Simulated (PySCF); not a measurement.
# Geometry relaxation of SiH8OF4

System: SiH8OF4.
Method: PBE0-D3(BJ)/def2-SVPD geometry optimisation, gas phase (PySCF 2.14.0).

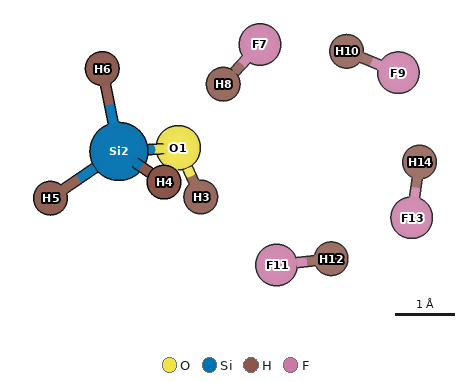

Fig. 1: The starting structure (ball-and-stick view, seen at a tilt; atoms are numbered from 1 in the order of the input). Bond lengths as drawn: F–H 0.96 to 1.00 Å, H–O 0.98 Å, H–Si 1.45 to 1.47 Å and O–Si 1.67 Å.

**The input**
```
{"job": {"xc": "PBE0", "basis": "def2-SVPD", "d3": "d3bj", "grid": 2, "kind": "geom", "shake": 0.01}, "charge": 0, "multiplicity": 1, "parts": [{"atoms": "0-5", "charge": 0, "multiplicity": 1}, {"atoms": "6-7", "charge": 0, "multiplicity": 1}, {"atoms": "8-9", "charge": 0, "multiplicity": 1}, {"atoms": "10-11", "charge": 0, "multiplicity": 1}, {"atoms": "12-13", "charge": 0, "multiplicity": 1}]}
O      0.704435    -0.543098     1.285961
Si     0.076597     0.197705    -0.074369
H      0.312854    -0.307911     2.148675
H      0.278100     1.648360     0.063205
H     -1.319903    -0.188896    -0.224179
H      0.951901    -0.370593    -1.087634
F      2.888665    -1.434620     1.722535
H      1.992032    -1.084987     1.467181
F      4.063546    -0.817366     3.820870
H      3.759075    -1.159767     2.962939
F      0.268268     0.189597     3.913408
H      0.954938     0.328096     4.573591
F      2.374383     0.343314     5.237414
H      3.165842    -0.061029     4.865361
```

The first line tells a small driver script what to run in PySCF; the rest is the geometry in Å.

Launch command:
```bash
OMP_NUM_THREADS=1 python <driver script> task.json out
```

**What the program printed**
```
step   0  E = -767.98372834  max force = 0.020805
step   1  E = -767.99234775  max force = 0.005202
step   2  E = -767.98795530  max force = 0.018752
step   3  E = -767.99260655  max force = 0.006372
step   4  E = -767.99331015  max force = 0.002253
step   5  E = -767.99333914  max force = 0.003077
step   6  E = -767.99362605  max force = 0.001718
step   7  E = -767.99371138  max force = 0.001516
step   8  E = -767.99380962  max force = 0.002326
step   9  E = -767.99387532  max force = 0.001075
step  10  E = -767.99391675  max force = 0.001264
step  11  E = -767.99394123  max force = 0.001552
step  12  E = -767.99395693  max force = 0.000820
step  13  E = -767.99396874  max force = 0.000887
step  14  E = -767.99397628  max force = 0.000574
step  15  E = -767.99398290  max force = 0.000313
optimisation converged
```

**Trajectory as extended XYZ (Å, eV, eV/Å), 8 of the 16 frames kept, from step=0 to step=15**
```
14
Properties=species:S:1:pos:R:3:forces:R:3 step=0 energy=-20897.90169
O     0.7044   -0.5431    1.2860   -0.0967  -0.2846   1.0698
Si    0.0766    0.1977   -0.0744    0.3320   0.2132  -0.2130
H     0.3129   -0.3079    2.1487    0.3286  -0.0756   0.0921
H     0.2781    1.6484    0.0632   -0.1393   0.3796  -0.0745
H    -1.3199   -0.1889   -0.2242   -0.6060  -0.0453  -0.1286
H     0.9519   -0.3706   -1.0876    0.1905  -0.1229  -0.6911
F     2.8887   -1.4346    1.7225    0.2806  -0.1845  -0.1412
H     1.9920   -1.0850    1.4672    0.0590   0.0711   0.3256
F     4.0636   -0.8174    3.8209    0.1835  -0.3466  -0.4960
H     3.7591   -1.1598    2.9629   -0.3167   0.4901   0.5982
F     0.2683    0.1896    3.9134    0.2161   0.1671   0.5018
H     0.9549    0.3281    4.5736   -0.2601  -0.2927  -0.8370
F     2.3744    0.3433    5.2374    0.5999  -0.0538   0.2441
H     3.1658   -0.0610    4.8654   -0.7713   0.0848  -0.2503
14
Properties=species:S:1:pos:R:3:forces:R:3 step=2 energy=-20898.01671
O     0.7516   -0.4961    1.4326    0.0502  -0.0745  -0.5000
Si    0.1238    0.2049    0.0043    0.0740  -0.0805   0.2351
H     0.4006   -0.2230    2.3022    0.1434   0.0249   0.1772
H     0.2716    1.6833    0.0822   -0.0162   0.0154  -0.0198
H    -1.3078   -0.1721   -0.1371   -0.0089   0.0004  -0.0005
H     0.9505   -0.3670   -1.0885   -0.0002  -0.0054   0.0058
F     2.9532   -1.4300    1.7635   -0.0534  -0.2739  -0.5570
H     2.0327   -1.0866    1.5490   -0.0242   0.1995   0.3544
F     3.9475   -0.8015    3.8024    0.9643  -0.1806   0.2422
H     3.6733   -1.1255    2.9338   -0.5362   0.1891  -0.0130
F     0.2768    0.1949    3.9191   -0.4722   0.0840  -0.0268
H     1.0143    0.2981    4.5107    0.2812  -0.1544  -0.1981
F     2.3636    0.2953    5.1543   -0.0577   0.4111   0.7827
H     3.1434   -0.1062    4.7692   -0.3440  -0.1550  -0.4820
14
Properties=species:S:1:pos:R:3:forces:R:3 step=4 energy=-20898.16242
O     0.7674   -0.5067    1.4142   -0.0615   0.0217  -0.0321
Si    0.1270    0.2023   -0.0014    0.0673  -0.0417   0.0835
H     0.4223   -0.2450    2.2913    0.0250   0.0545   0.0469
H     0.2742    1.6808    0.0800   -0.0133   0.0050  -0.0017
H    -1.3059   -0.1732   -0.1390    0.0053  -0.0064   0.0263
H     0.9484   -0.3655   -1.1002   -0.0074   0.0012   0.0053
F     2.9477   -1.4525    1.7199    0.0697  -0.0199   0.0582
H     2.0295   -1.0704    1.5750    0.0060   0.0160  -0.0560
F     4.0227   -0.8253    3.8020    0.0652   0.0085   0.0525
H     3.6311   -1.0966    2.9581   -0.0729  -0.0150  -0.0771
F     0.2526    0.2056    3.9355   -0.0780   0.0072  -0.0464
H     1.0295    0.2814    4.4821    0.0668  -0.0269  -0.0228
F     2.3855    0.3222    5.2143   -0.0543   0.0507   0.0793
H     3.0918   -0.1135    4.7319   -0.0179  -0.0550  -0.1159
14
Properties=species:S:1:pos:R:3:forces:R:3 step=6 energy=-20898.17102
O     0.7863   -0.4881    1.4414    0.0046   0.0053  -0.0136
Si    0.1344    0.2012    0.0268   -0.0023   0.0065  -0.0108
H     0.4547   -0.2120    2.3216    0.0110   0.0156   0.0214
H     0.2738    1.6819    0.0867   -0.0042   0.0000   0.0040
H    -1.2987   -0.1792   -0.0964    0.0081  -0.0083   0.0255
H     0.9466   -0.3753   -1.0747   -0.0031   0.0006   0.0101
F     2.9556   -1.4580    1.7273    0.0884  -0.0338   0.0080
H     2.0438   -1.0642    1.5712   -0.0508   0.0248   0.0212
F     4.0208   -0.8234    3.8004   -0.0346   0.0134   0.0011
H     3.6216   -1.0959    2.9562    0.0087  -0.0150  -0.0236
F     0.2442    0.2115    3.9313    0.0009   0.0050  -0.0190
H     1.0353    0.2710    4.4633    0.0023   0.0167   0.0346
F     2.3785    0.3191    5.2105   -0.0671  -0.0118  -0.0500
H     3.0694   -0.1212    4.7050    0.0381  -0.0188  -0.0088
14
Properties=species:S:1:pos:R:3:forces:R:3 step=9 energy=-20898.17780
O     0.8387   -0.4549    1.4776    0.0461   0.0157   0.0389
Si    0.1466    0.2024    0.0692   -0.0372   0.0183  -0.0316
H     0.5146   -0.1705    2.3611   -0.0174  -0.0156  -0.0129
H     0.2640    1.6859    0.1027    0.0017  -0.0031   0.0024
H    -1.2829   -0.2020   -0.0049   -0.0006  -0.0033   0.0051
H     0.9382   -0.3805   -1.0433    0.0015  -0.0005   0.0017
F     2.9797   -1.4794    1.7227    0.0553   0.0077   0.0205
H     2.0723   -1.0531    1.5840   -0.0209  -0.0170   0.0046
F     4.0031   -0.8167    3.7963    0.0144  -0.0222  -0.0518
H     3.6283   -1.1061    2.9414   -0.0033  -0.0060   0.0078
F     0.2273    0.2378    3.9266    0.0066   0.0142   0.0003
H     1.0222    0.2793    4.4613   -0.0310   0.0127   0.0031
F     2.3474    0.2977    5.1758   -0.0014  -0.0025   0.0049
H     3.0481   -0.1381    4.6716   -0.0138   0.0016   0.0069
14
Properties=species:S:1:pos:R:3:forces:R:3 step=11 energy=-20898.17960
O     0.8819   -0.4267    1.5010    0.0153  -0.0044  -0.0273
Si    0.1501    0.2040    0.0970    0.0042  -0.0123   0.0228
H     0.5388   -0.1568    2.3824    0.0182  -0.0066  -0.0147
H     0.2450    1.6889    0.1159   -0.0030   0.0013  -0.0024
H    -1.2729   -0.2268    0.0618   -0.0045   0.0004  -0.0059
H     0.9298   -0.3773   -1.0244   -0.0015  -0.0010  -0.0026
F     3.0065   -1.4952    1.7146   -0.0798   0.0469  -0.0096
H     2.0984   -1.0536    1.5900    0.0609  -0.0283   0.0102
F     4.0034   -0.8199    3.7859   -0.0002  -0.0158  -0.0379
H     3.6390   -1.1187    2.9273    0.0128   0.0024   0.0255
F     0.2040    0.2737    3.9199    0.0407   0.0200   0.0792
H     0.9911    0.3019    4.4683   -0.0272  -0.0066  -0.0497
F     2.3352    0.2782    5.1655   -0.0139  -0.0094  -0.0201
H     3.0330   -0.1530    4.6512   -0.0220   0.0135   0.0326
14
Properties=species:S:1:pos:R:3:forces:R:3 step=13 energy=-20898.18034
O     0.8774   -0.4297    1.4936    0.0087  -0.0071   0.0084
Si    0.1453    0.2020    0.0907    0.0046  -0.0029   0.0085
H     0.5370   -0.1594    2.3751   -0.0032   0.0041  -0.0041
H     0.2414    1.6869    0.1111   -0.0040   0.0006  -0.0027
H    -1.2782   -0.2271    0.0523   -0.0019  -0.0020  -0.0002
H     0.9256   -0.3786   -1.0308   -0.0029  -0.0004  -0.0004
F     3.0058   -1.4907    1.7124   -0.0456   0.0202   0.0019
H     2.0980   -1.0551    1.5873    0.0421  -0.0111  -0.0032
F     4.0065   -0.8203    3.7872   -0.0049  -0.0208  -0.0237
H     3.6406   -1.1202    2.9309    0.0117   0.0141   0.0168
F     0.2031    0.2781    3.9282    0.0027  -0.0003  -0.0173
H     0.9975    0.3000    4.4631   -0.0059   0.0086   0.0119
F     2.3333    0.2786    5.1673    0.0033  -0.0092  -0.0010
H     3.0339   -0.1535    4.6602   -0.0047   0.0061   0.0052
14
Properties=species:S:1:pos:R:3:forces:R:3 step=15 energy=-20898.18073
O     0.8875   -0.4227    1.4969    0.0008  -0.0013   0.0012
Si    0.1418    0.1986    0.0967    0.0040  -0.0035   0.0044
H     0.5464   -0.1520    2.3780   -0.0002   0.0030  -0.0048
H     0.2295    1.6841    0.1095   -0.0035  -0.0006  -0.0022
H    -1.2796   -0.2385    0.0705   -0.0015  -0.0016  -0.0004
H     0.9169   -0.3827   -1.0280   -0.0019  -0.0004  -0.0023
F     3.0120   -1.4916    1.7107   -0.0161   0.0088  -0.0136
H     2.1080   -1.0515    1.5865    0.0111  -0.0050  -0.0036
F     4.0078   -0.8272    3.7868    0.0041   0.0040   0.0072
H     3.6466   -1.1214    2.9276   -0.0004  -0.0026   0.0083
F     0.1989    0.2922    3.9226    0.0098   0.0055   0.0087
H     0.9880    0.3087    4.4652    0.0006  -0.0006  -0.0052
F     2.3295    0.2693    5.1681   -0.0081  -0.0003  -0.0029
H     3.0298   -0.1589    4.6583    0.0013  -0.0055   0.0053
```

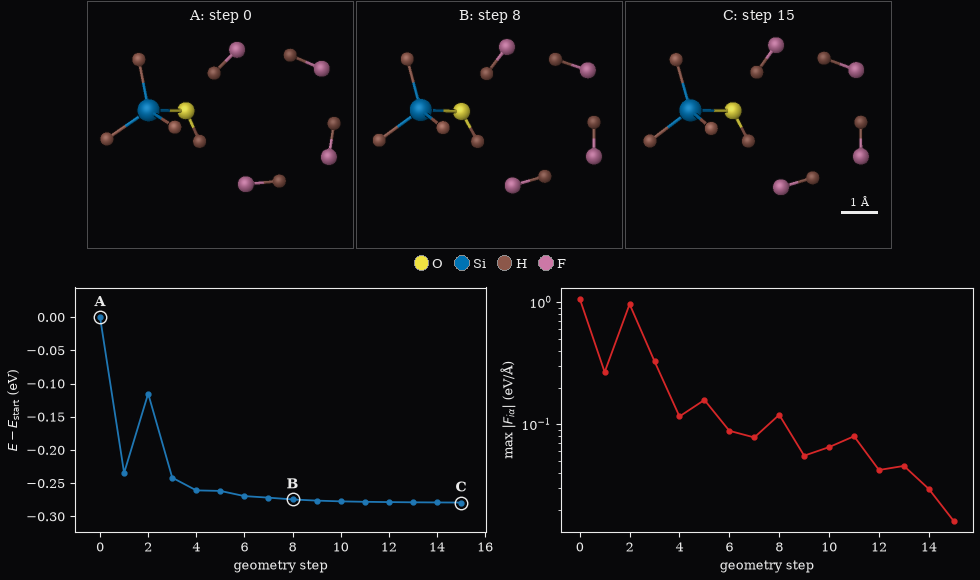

Fig. 2: Frames of the relaxation (ball-and-stick view, seen at a tilt) above the curves, on which the letters mark them (steps are counted from 0).

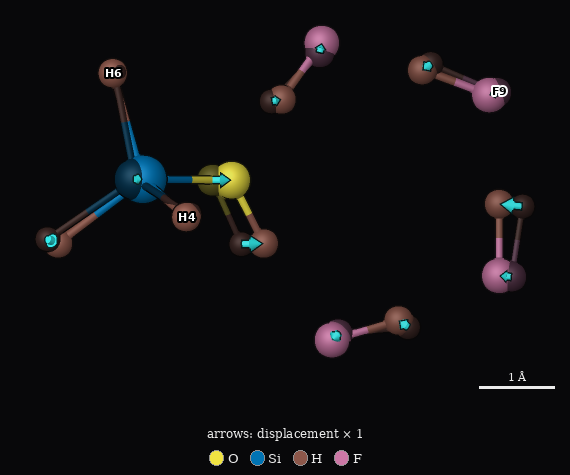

Fig. 3: Start (faint) and end (solid) with the displacements as teal arrows, at true length (ball-and-stick view, seen at a tilt). The two geometries are laid on each other by the best rigid fit. Over 15 geometry steps the energy falls by 0.279 eV. The largest force component goes from 1.1 to 0.016 eV/Å. The largest move after the best rigid fit is that of H14, 0.32 Å. By element the largest moves are H 0.32 Å, O 0.25 Å, F 0.17 Å, Si 0.13 Å. Among the contacts that change: O1–Si2 1.671 → 1.704 Å, Si2–H5 1.457 → 1.487 Å, Si2–H6 1.455 → 1.484 Å, F7–H8 0.996 → 1.013 Å. Among the angles that change: O1–Si2–H6 99.7° → 104.6°, H4–Si2–H5 113.7° → 110.5°. (Atoms are counted from 1 in the order of the input.)

**Summary**

| quantity | value |
| --- | --- |
| outcome | converged |
| total energy | −767.993983 hartree |
| dipole moment | 3.06 D |
| point group | C1 |
| hardware | 1 CPU thread, shared host |
| wall time | 2.5 min |
| peak memory | 0.9 GiB |

Hardware used: one thread of AMD EPYC 9R45. The machine was shared with other jobs.
